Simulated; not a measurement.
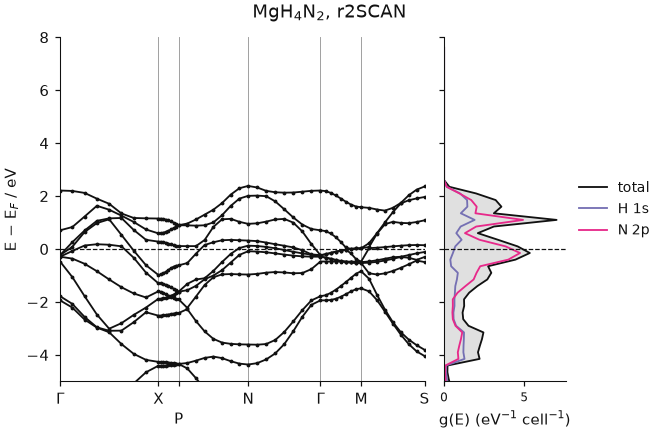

Describe the figure.

Band structure and density of states of MgH4N2, space group I4/mmm (No. 139), 7 atoms in the cell, a structure borrowed from another compound. DFT with r2SCAN, PAW plane waves, no spin polarisation, 11×11×6 k mesh, 500 eV cutoff. Energies are counted from the Fermi level. The path runs straight from each named point to the next. The partial curves are projected on Löwdin-orthogonalised atomic shells.

A metal: bands cross the Fermi level along this path. The last band that the electron count would fill rises to 0.18 eV above the Fermi level between Γ and X, leaving holes there, and the next band dips to 0.98 eV below it at X, holding electrons: an overlap of 1.16 eV. At S the nearest levels lie 0.11 eV below and 0.14 eV above the Fermi level. The density of states at the Fermi level is about 5 per eV and cell (mean within 0.25 eV), or 0.71 per atom.

The structure was built from a prototype or by substitution, so it need not be a known phase. The atoms aren't at rest in this cell (largest force 4.3 eV/Å), so the relaxed material can differ.

Time and hardware: the run behind this (7 atoms in its input) took 54 s of wall time on one thread (processor not recorded). The program was a development build.
